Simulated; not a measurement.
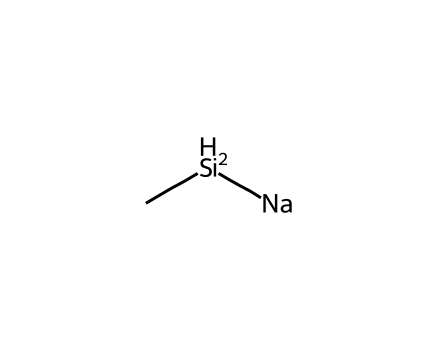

The picture comes from a calculation with the program.

Skeletal drawing of a molecule.

### Transcribe the drawing into SMILES.

C[SiH2][Na]

### Give the formula, hydrogens included.

CH5NaSi.

### An optimisation with PBE0-D4/def2-TZVP gave a structure of which point group?

Cs.

The run behind this (8 atoms in its input) took 21 s on 2 threads (processor not recorded). The program was a development build.
